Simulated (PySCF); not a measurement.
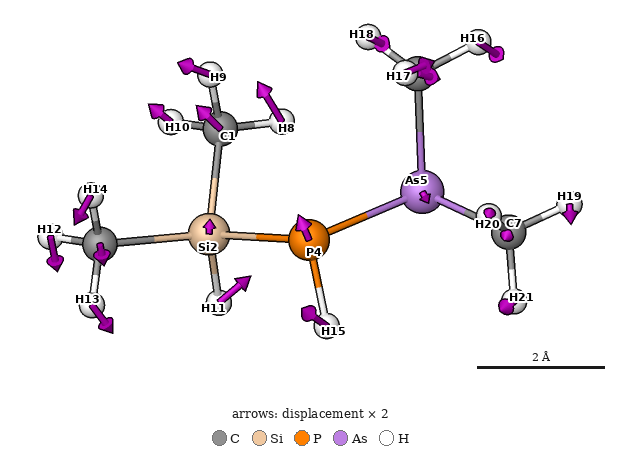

A relaxation of C₄H₁₄AsPSi. The starting structure is drawn; purple arrows show the displacements, 2 times their true length. The two geometries are superimposed by the best rigid fit.

Style: ball-and-stick. Shown at a tilt.

The start comes from GFN2-xTB. Its atoms were then displaced at random by about 0.01 Å.

Computed with PBE0-D3(BJ)/def2-SVP geometry optimisation, gas phase in PySCF 2.14.0, density-fitted response routines. 

> Describe the change and its energy.

After 8 geometry steps the energy has fallen by 14.8 kJ/mol. The largest moves after the best rigid fit, 0.42 Å, are those of H atoms. Largest moves by element: H 0.42 Å, C 0.32 Å, P 0.24 Å, Si 0.13 Å, As 0.11 Å. Some distances before and after: As–P 2.284 → 2.350 Å, C–H 1.061 → 1.102 Å, C–Si 1.911 → 1.881 Å, H–Si 1.472 → 1.499 Å. Among the angles between lasting bonds that change: H–C–H 105.1° → 108.1°.

Cost: the PBE0-D3(BJ)/def2-SVP geometry optimisation behind this (21 atoms in its input) took 3 min (wall time) on one thread of Arm Neoverse V2, with a peak memory of 0.97 GiB. The host was shared with other jobs.
